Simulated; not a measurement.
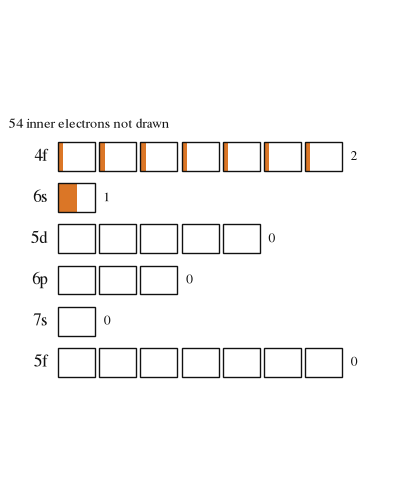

Figure 1. The outer shells as the input fills them: a box for each of the 2l + 1 orbitals, shaded by the share of the shell that is filled, with the electron count at the right.

Atomic calculation, with input and output: Nd³⁺

The Nd³⁺ ion in the configuration [Xe] 4f2 6s1 (high spin). Computed at this level: scalar-relativistic Kohn-Sham, PBE, spin-polarised, spherical densities, finite nucleus (the in-house radial solver).

## Input file
```
Z 60
configuration [Xe] 4f2 6s1 5d0 6p0 7s0 5f0
relativity scalar-relativistic
functional pbe,pbe
spin polarised
nucleus finite rms 4.9123 fm
c 137.035999084
```

Energies in input and log are in hartree, lengths in bohr (the nuclear radius in fm).

## Output
```
1s      1   1.0000       -1596.34708790
2s      1   1.0000        -259.51976469
2p      1   3.0000        -232.16630206
3s      1   1.0000         -57.60670896
3p      1   3.0000         -48.97924677
3d      1   5.0000         -37.00097977
4s      1   1.0000         -12.73583352
4p      1   3.0000          -9.89549899
4d      1   5.0000          -5.85190210
4f      1   2.0000          -1.52092919
5s      1   1.0000          -2.74018554
5p      1   3.0000          -1.99066802
6s      1   1.0000          -0.88601293
5d      1   0.0000          -1.04232309
6p      1   0.0000          -0.69534544
7s      1   0.0000          -0.42470539
5f      1   0.0000          -0.41459772
1s      2   1.0000       -1596.34640728
2s      2   1.0000        -259.51904279
2p      2   3.0000        -232.16569769
3s      2   1.0000         -57.58139017
3p      2   3.0000         -48.95405237
3d      2   5.0000         -36.98138381
4s      2   1.0000         -12.66967894
4p      2   3.0000          -9.82919588
4d      2   5.0000          -5.78555514
4f      2   0.0000          -1.45912370
5s      2   1.0000          -2.70058397
5p      2   3.0000          -1.95717268
6s      2   0.0000          -0.84238452
5d      2   0.0000          -1.01146937
6p      2   0.0000          -0.64692999
7s      2   0.0000          -0.37941535
5f      2   0.0000          -0.36557787
Etot -9621.585029026583
Ekin 10239.799805819564
Encl -23282.347393090895
Eh 3641.572027427183
Exc -220.609469182435
err 1.562488333173966e-09
it 15
```

## Slater integrals of the outer shells (hartree)

```tsv
integral	value
F0(6s,6s)	0.2850
F0(6s,4f)	0.3682
G3(6s,4f)	0.0175
F0(6s,5p)	0.3452
G1(6s,5p)	0.0317
F0(6s,5s)	0.3515
G0(6s,5s)	0.0190
F0(6s,5d)	0.3263
G2(6s,5d)	0.0822
F0(4f,4f)	1.0219
F2(4f,4f)	0.4891
F4(4f,4f)	0.3075
F6(4f,4f)	0.2214
F0(4f,5p)	0.6734
```

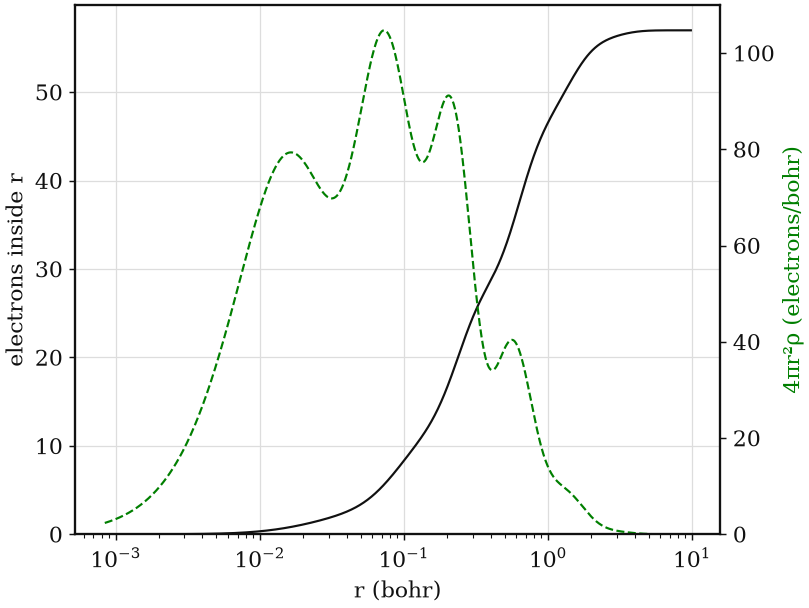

Figure 2. The number of electrons inside radius r (solid) and the radial density 4πr²ρ (dashed). The count levels off at 57 electrons. Half of them lie within 0.394 bohr, 90 % within 1.45 bohr and 99 % within 3.12 bohr. The radial density has minima at 0.0315, 0.135 and 0.410 bohr, where the count stands at 1.9, 11.2 and 29.0; these part the shells that the density resolves.

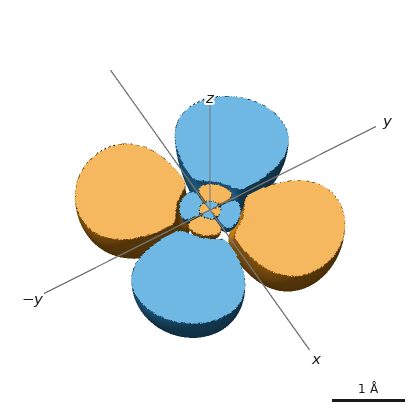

Figure 3. The 5d(xy) orbital of up spin. The surface of constant |ψ| that holds about 90 % of the electron is drawn, orange where ψ is positive and blue where it is negative, with the half in front of the xy plane cut away and the cut face painted. The radial function comes from the spherical calculation and is multiplied by a real spherical harmonic; the overall sign is chosen so that the largest lobe of P(r) is positive; at the scalar-relativistic level it is the large component. It has the nodal planes xz and yz and 2 radial nodes, at r = 0.282 and 0.855 bohr. The outermost maximum of P² lies at 1.82 bohr, ⟨r⟩ = 2.13 bohr, 90 % of the charge lies within 3.16 bohr, and the eigenvalue is −28.4 eV (the orbital is empty).

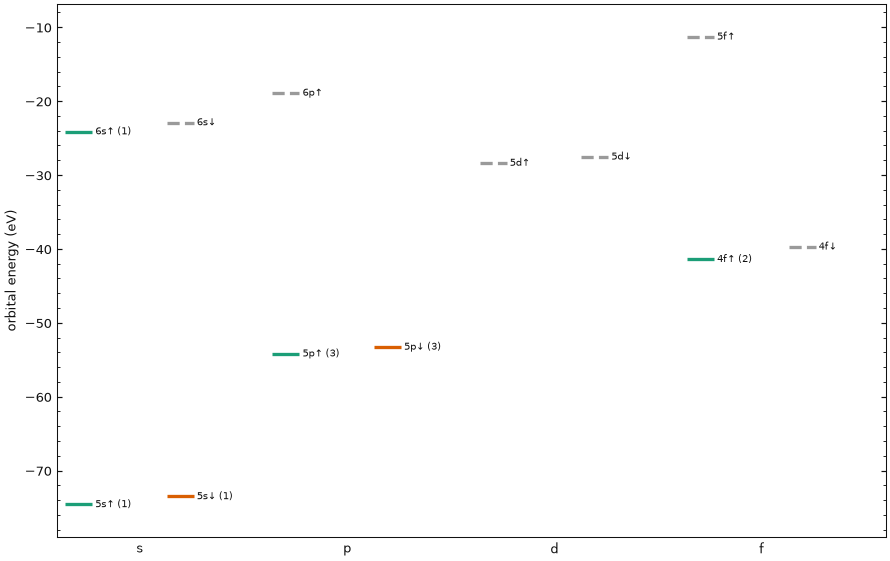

Figure 4. The outer levels are drawn by angular momentum (occupations in brackets, up spins at the left of each column and down spins at the right, empty levels dashed). The highest occupied level is 6s up at −24.1 eV. From the top down the occupied levels run 6s up (−24.1 eV), 4f up (−41.4 eV), 5p down (−53.3 eV), 5p up (−54.2 eV), 5s down (−73.5 eV), 5s up (−74.6 eV). The lowest empty level drawn is 4f down at −39.7 eV. The largest exchange splitting (down less up) among the shells drawn in both spins is that of 4f, 1.68 eV. The order isn't aufbau: the empty 4f down, 5d up and 5d down levels lie under the highest occupied one.

## Results in brief

| quantity | value |
| --- | --- |
| outcome | converged |
| total energy | −9621.5850 hartree |
| kinetic energy | 10239.7998 hartree |
| electron–nucleus energy | −23282.3474 hartree |
| Hartree energy | 3641.5720 hartree |
| exchange–correlation energy | −220.609469 hartree |
| radius at density 0.001 e/bohr³ | 4.15 bohr |
| SCF iterations | 15 |
| hardware | 1 CPU thread, shared host |

Cost: the run behind this took 0.28 s of wall time on one thread (processor not recorded).
